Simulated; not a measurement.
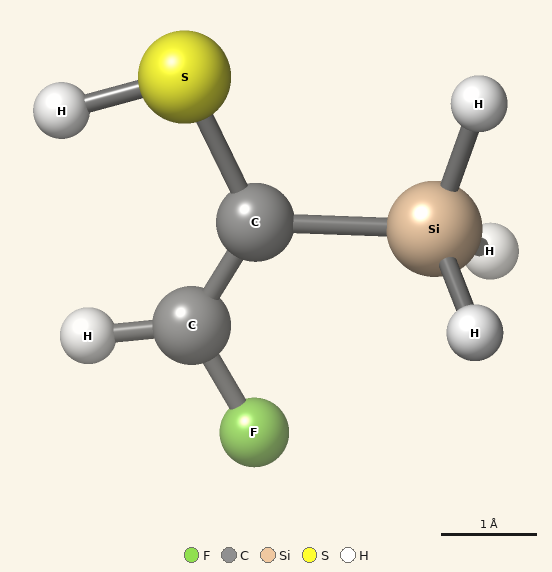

C2H5FSSi, before the relaxation. A ball-and-stick model, seen at a tilt.

The start comes from PBE-D4/def2-SVP.

Theory: RKS PBE0-D4/def2-TZVP.

Input
```yaml
crystal:
  periodic: [false, false, false]
  atoms:
    - {symbol: F, position_ang: [-1.893174, -0.013510, 1.043142]}
    - {symbol: C, position_ang: [-0.970717, 0.858095, 0.572266]}
    - {symbol: C, position_ang: [0.137774, 0.408654, -0.051155]}
    - {symbol: Si, position_ang: [0.388926, -1.459713, -0.259593]}
    - {symbol: S, position_ang: [1.410262, 1.443965, -0.714606]}
    - {symbol: H, position_ang: [-1.252110, 1.908006, 0.764330]}
    - {symbol: H, position_ang: [1.715451, -1.667656, -0.934702]}
    - {symbol: H, position_ang: [-0.703656, -2.042329, -1.110251]}
    - {symbol: H, position_ang: [0.393424, -2.137566, 1.080525]}
    - {symbol: H, position_ang: [0.857020, 2.650953, -0.386856]}
basis:
  gaussian: {orbitals: def2-TZVP}
hamiltonian: {xc: pbe0, dispersion: d4}
relax: {f_tol: 0.005, max_steps: 150}
```

Run as
```bash
dft run in.yaml --threads 4 --pin off --events-out ev --progress --plain --max-ram 10444MiB
```

> What does the optimiser find from here?

The largest moves after the best rigid fit, 0.040 Å, are those of H6 and H10. By element the largest moves are H 0.040 Å, S 0.034 Å, F 0.023 Å, C 0.018 Å, Si 0.008 Å. Among the contacts that change: C2–C3 1.349 → 1.325 Å, S5–H10 1.368 → 1.346 Å, C2–H6 1.104 → 1.085 Å, Si4–H7 1.503 → 1.485 Å. Over 5 accepted moves (6 points after the start) the energy falls by 4.91 kJ/mol. The largest force component goes from 0.79 to 0.00046 eV/Å. The line search rejected the trial step at point 3 of the run, counted from 0.

Final geometry:

```xyz
10

F    -1.8854    0.0062    1.0335
C    -0.9569    0.8549    0.5607
C     0.1275    0.3957   -0.0469
Si    0.3859   -1.4530   -0.2572
S     1.3863    1.4280   -0.6962
H    -1.2227    1.8906    0.7443
H     1.6953   -1.6387   -0.9315
H    -0.6934   -2.0293   -1.0955
H     0.4046   -2.1217    1.0663
H     0.8420    2.6161   -0.3744
```

Run time: the PBE0-D4/def2-TZVP relaxation behind this (10 atoms in its input) needed 21 s on 4 threads of Arm Neoverse V2. The host was shared with other jobs. The program was a development build.
